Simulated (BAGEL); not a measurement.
# A workflow on SnNH3F2 (SMILES [NH2][SnH]([F])[F])

Wanted: a single-point energy (HF/x2c-SV(P)all), then a single-point energy (HF/x2c-SVPall), then the energy (HF/x2c-TZVPall) of SnNH3F2. 

Program for the calculation: BAGEL 1.2.2.

1 further run of the same task is left out (set aside as unsound or not needed).

### 1 Starting point

SnNH3F2 has 7 atoms, charge 0, and is taken as a singlet. As SMILES, `[NH2][SnH]([F])[F]`. The coordinates come from a PBE0-D4/def2-TZVP relaxation. This is one conformer, not always the lowest.

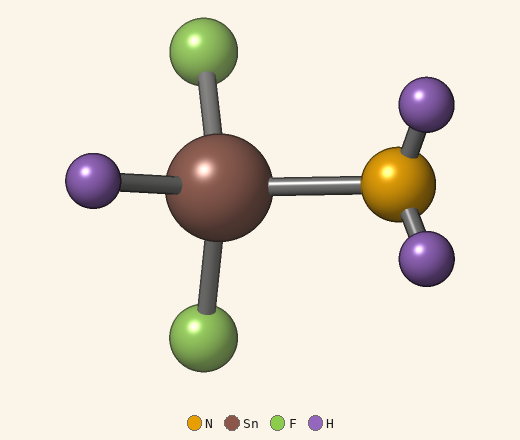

Viewed from a chosen angle; nitrogen amber, tin brown, fluorine green, hydrogen purple.

### 2 The energy at HF/x2c-SV(P)all (DKH2, density fitting with AutoAux, property dipole) (run 1)

File job.json:

```json
{ "bagel": [

{
  "title": "molecule",
  "basis": "x2c-sv_p_all.json",
  "df_basis": "x2c-sv_p_all-autoaux.json",
  "angstrom": true,
  "dkh": true,
  "geometry": [
    { "atom": "N", "xyz": [   -0.867100,    0.938700,    0.041400 ] },
    { "atom": "Sn", "xyz": [    0.471600,   -0.530400,   -0.019800 ] },
    { "atom": "F", "xyz": [    0.874500,   -0.869100,    1.812600 ] },
    { "atom": "F", "xyz": [   -0.517600,   -2.031300,   -0.655200 ] },
    { "atom": "H", "xyz": [   -0.544100,    1.794100,    0.472900 ] },
    { "atom": "H", "xyz": [   -1.303800,    1.155100,   -0.844400 ] },
    { "atom": "H", "xyz": [    1.948000,   -0.525100,   -0.853200 ] }
  ]
},
{
  "title": "hf",
  "multipole": 2
},
{
  "title": "print",
  "file": "orbitals.molden",
  "orbitals": true
}

]}
```

The basis set x2c-SV(P)all is read from a file made from the Basis Set Exchange's data (not shown).

Command:

```sh
$ BAGEL_NUM_THREADS=1 BAGEL job.json > job.out
```

Log:

```text
* using 1 threads per process

  ===============================================================
  ===============================================================

  *** Geometry ***

[... 31 lines left out ...]
    * SCF iteration converged.
[... 1 line left out ...]
    * Permanent dipole moment:
           (   -0.608843,    -1.534327,     1.074039) a.u.

    * Permanent second moment (around the center of charge):
          Qxx   -32.835536
          Qxy    -1.546529
          Qyy   -30.133876
          Qxz    -0.586613
          Qyz    -1.539683
          Qzz   -34.190708

    * METHOD: HF                                   3.84

    * METHOD: PRINT                                0.01

  ===============================================================
```

Wall time 4.8 s (1 thread of Arm Neoverse V2, shared host); peak memory 0.19 GiB.

### 3 A single-point energy at HF/x2c-SVPall (DKH2, density fitting with AutoAux, property dipole) (run 2)

job.json, as its differences from that of step 2:

```diff
@@ -4,6 +4,6 @@
   "title": "molecule",
-  "basis": "x2c-sv_p_all.json",
-  "df_basis": "x2c-sv_p_all-autoaux.json",
-  "angstrom": true,
-  "dkh": true,
+  "basis": "x2c-svpall.json",
+  "df_basis": "x2c-svpall-autoaux.json",
+  "angstrom": "true",
+  "dkh": "true",
   "geometry": [
@@ -18,11 +18,4 @@
 },
-{
-  "title": "hf",
-  "multipole": 2
-},
-{
-  "title": "print",
-  "file": "orbitals.molden",
-  "orbitals": true
-}
+{ "title": "hf", "multipole": 2 },
+{ "title": "print", "file": "orbitals.molden", "orbitals": "true" }
```

The basis set x2c-SVPall is read from a file made from the Basis Set Exchange's data (not shown).

Command:

```sh
$ BAGEL_NUM_THREADS=1 BAGEL job.json > job.out
```

Log:

```text
* using 1 threads per process

  ===============================================================
  ===============================================================

  *** Geometry ***

[... 31 lines left out ...]
    * SCF iteration converged.
[... 1 line left out ...]
    * Permanent dipole moment:
           (   -0.594008,    -1.530167,     1.063344) a.u.

    * Permanent second moment (around the center of charge):
          Qxx   -32.644946
          Qxy    -1.596933
          Qyy   -30.147385
          Qxz    -0.657695
          Qyz    -1.492476
          Qzz   -34.148713

    * METHOD: HF                                   4.65

    * METHOD: PRINT                                0.01

  ===============================================================
```

Run time: 5.7 s. Hardware: 1 thread of Arm Neoverse V2, shared host; peak memory 0.22 GiB.

### 4 The energy at HF/x2c-TZVPall (DKH2, density fitting with AutoAux, property dipole) (run 3)

File input.json:

```json
{ "bagel": [

{
  "title": "molecule",
  "basis": "x2c-tzvpall.json",
  "df_basis": "x2c-tzvpall-autoaux.json",
  "angstrom": "true",
  "dkh": "true",
  "geometry": [
    { "atom": "N", "xyz": [   -0.867100,    0.938700,    0.041400 ] },
    { "atom": "Sn", "xyz": [    0.471600,   -0.530400,   -0.019800 ] },
    { "atom": "F", "xyz": [    0.874500,   -0.869100,    1.812600 ] },
    { "atom": "F", "xyz": [   -0.517600,   -2.031300,   -0.655200 ] },
    { "atom": "H", "xyz": [   -0.544100,    1.794100,    0.472900 ] },
    { "atom": "H", "xyz": [   -1.303800,    1.155100,   -0.844400 ] },
    { "atom": "H", "xyz": [    1.948000,   -0.525100,   -0.853200 ] }
  ]
},
{ "title": "hf", "multipole": 2 },
{ "title": "print", "file": "orbitals.molden", "orbitals": "true" }

]}
```

The basis set x2c-TZVPall is read from a file made from the Basis Set Exchange's data (not shown).

Command:

```sh
$ BAGEL_NUM_THREADS=1 BAGEL input.json > input.out
```

Log:

```text
* using 1 threads per process

  ===============================================================
  ===============================================================

  *** Geometry ***

[... 31 lines left out ...]
    * SCF iteration converged.
[... 1 line left out ...]
    * Permanent dipole moment:
           (   -0.561899,    -1.471710,     1.017092) a.u.

    * Permanent second moment (around the center of charge):
          Qxx   -32.703248
          Qxy    -1.560992
          Qyy   -30.314740
          Qxz    -0.555243
          Qyz    -1.359452
          Qzz   -34.119070

    * METHOD: HF                                  22.02

    * METHOD: PRINT                                0.05

  ===============================================================
```

It took 25 s on 1 thread of Arm Neoverse V2, shared host; peak memory 0.64 GiB.

### 5 What came out

| quantity | value |
| --- | --- |
| run 1, HF/x2c-SV(P)all: total energy | -6426.58802 Eh |
| run 1, HF/x2c-SV(P)all: dipole moment | 5.01 D |
| run 1, HF/x2c-SV(P)all: HOMO energy | -11.83 eV |
| run 1, HF/x2c-SV(P)all: LUMO energy | 2.61 eV |
| run 1, HF/x2c-SV(P)all: HOMO–LUMO gap | 14.43 eV |
| run 2, HF/x2c-SVPall: total energy | -6426.60373 Eh |
| run 2, HF/x2c-SVPall: dipole moment | 4.97 D |
| run 2, HF/x2c-SVPall: HOMO energy | -11.81 eV |
| run 2, HF/x2c-SVPall: LUMO energy | 2.64 eV |
| run 2, HF/x2c-SVPall: HOMO–LUMO gap | 14.45 eV |
| run 3, HF/x2c-TZVPall: total energy | -6427.57651 Eh |
| run 3, HF/x2c-TZVPall: dipole moment | 4.77 D |
| run 3, HF/x2c-TZVPall: HOMO energy | -11.83 eV |
| run 3, HF/x2c-TZVPall: LUMO energy | 2.25 eV |
| run 3, HF/x2c-TZVPall: HOMO–LUMO gap | 14.08 eV |
